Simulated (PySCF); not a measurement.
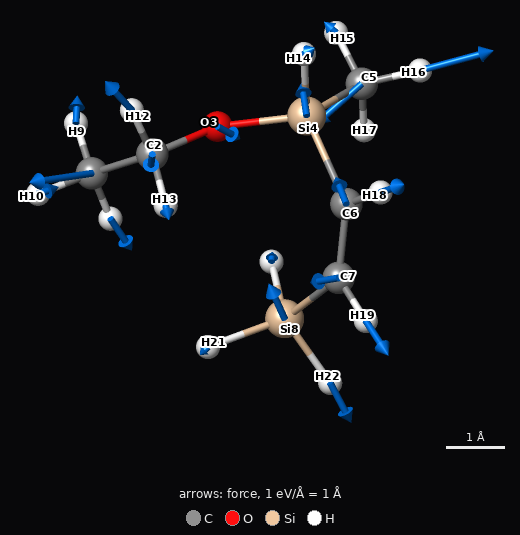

Starting geometry of C5H14OSi2 with the computed forces as blue arrows. The picture is a ball-and-stick view, seen face on.

The start comes from GFN2-xTB. Its atoms were then displaced at random by about 0.01 Å.

Method: PBE0-D3(BJ)/def2-SVP geometry optimisation, gas phase in PySCF. 

What follows when this structure is relaxed?

It isn't relaxed: the largest force vector, on a C atom, is 1.56 eV/Å. The final displacements have little in common with the starting forces (cosine between the two patterns 0.06). The energy falls by 4.59 kcal/mol in 11 geometry steps. An H atom moves most after the best rigid fit: 0.51 Å. Largest moves by element: H 0.51 Å, O 0.37 Å, C 0.16 Å, Si 0.11 Å. Near-neighbour distances that change, for instance: H–Si 1.452 → 1.497 Å, C–H 1.066 → 1.101 Å, C–H 1.082 → 1.107 Å, C–O 1.387 → 1.409 Å. Bond angles that change, for instance: O–Si–C 114.1° → 108.3°, C–O–Si 129.2° → 124.0°, Si–C–C 128.3° → 123.9°. Among other motions, groups turn about C–O by about 25°, O–Si by about 20°. Cost: 6.3 min on 1 thread of Arm Neoverse N1, on a shared host.
